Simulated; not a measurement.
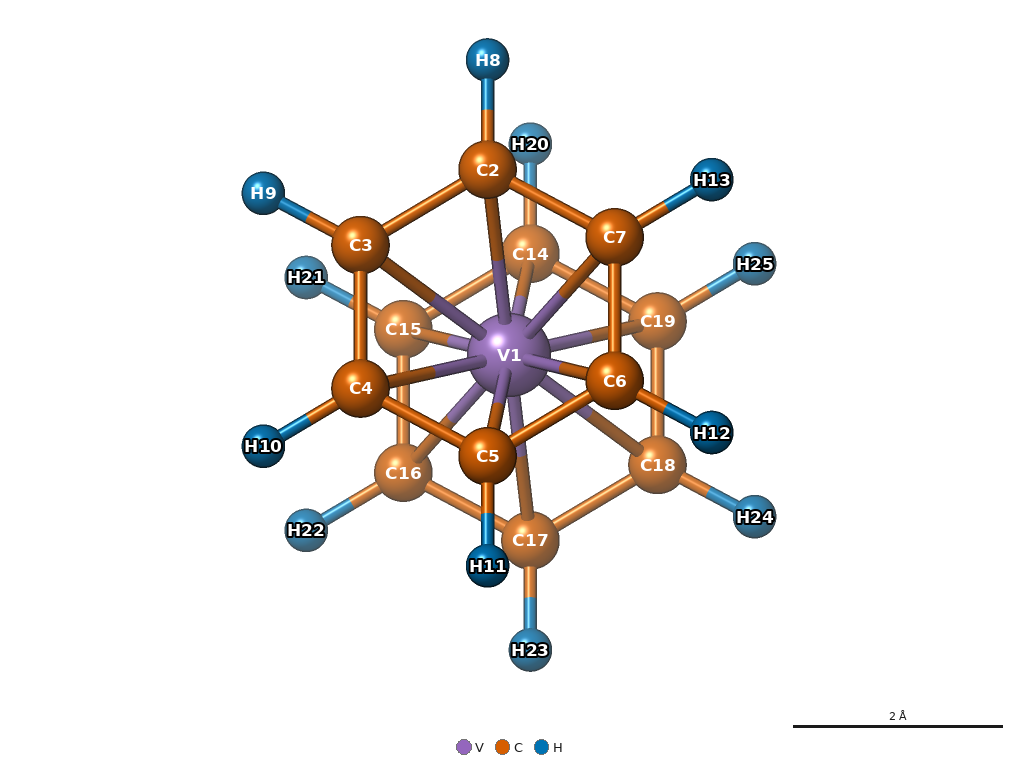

Simulated data, not a measurement (program: the program).

Orthographic view. Atoms fade into the background with distance from the viewer. The species is neutral and a spin doublet. Geometry: a fixed input geometry, not necessarily a minimum. Other spin states may lie lower.

Write the connection table.

V1: C2, C3, C4, C5, C6, C7, C14, C15, C16, C17, C18, C19
C2: V1, C3, C7, H8
C3: V1, C2, C4, H9
C4: V1, C3, C5, H10
C5: V1, C4, C6, H11
C6: V1, C5, C7, H12
C7: V1, C2, C6, H13
C14: V1, C15, C19, H20
C15: V1, C14, C16, H21
C16: V1, C15, C17, H22
C17: V1, C16, C18, H23
C18: V1, C17, C19, H24
C19: V1, C14, C18, H25
(terminal hydrogens appear only as neighbours)
